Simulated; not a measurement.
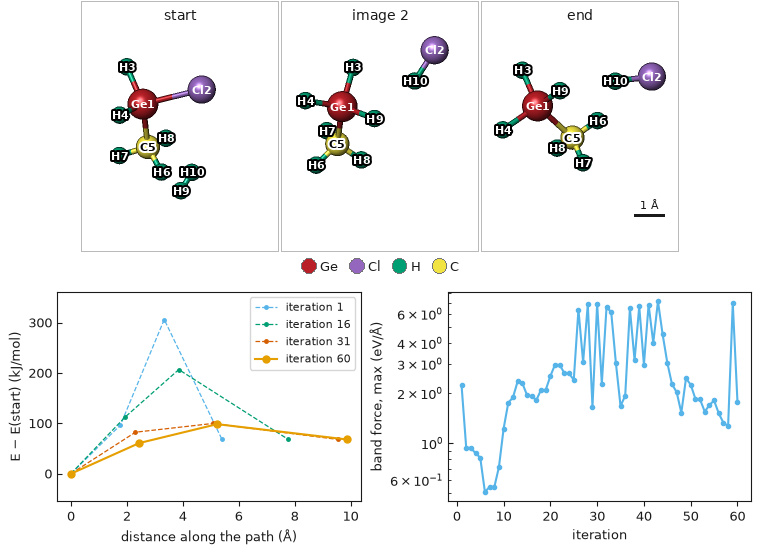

NEB run on CH$_{7}$ClGe, made up at the start of CH5ClGe and H$_{2}$. Images are numbered from 0 (start) to 3 (end). The plot follows the band through its iterations. A ball-and-stick model, seen from a free direction.

Level of theory: RKS B3LYP-D4/def2-mTZVP. Set-up: 2 movable images; climbing image; force threshold 0.03 eV/Å; iteration limit 60; starting path through a guess of the saddle point.

Question: How did the profile develop, and is the result final?

Answer: The result isn't final. The band hadn't converged when the run stopped after 60 iterations. The largest component of the band force went from 2.2 to 1.8 eV/Å. The barrier read from it is provisional: over the last two iterations the highest image moved from 82.0 kJ/mol to 98.4 kJ/mol. So few images resolve the path coarsely. The first iteration put the highest image at 306.2 kJ/mol. The highest point, image 2, lies 98.4 kJ/mol above the start and 30.4 kJ/mol above the end; the end is at +68.0 kJ/mol relative to the start.

Limits of the set-up: the start holds two separate molecules, 3.0 Å apart at their closest, whose relative position is a soft coordinate.

Cost: the B3LYP-D4/def2-mTZVP path search behind this (10 atoms in its input) lasted 4.9 min of wall time on 2 threads of Arm Neoverse V1, with a peak memory of 0.21 GiB. Launch command: `dft run input.yaml --threads 2 --pin off --max-ram 3072MiB --backend cpu --events-out ev --progress --plain --runs-dir out`. The host was shared, so the time is rough. The program was a development build.
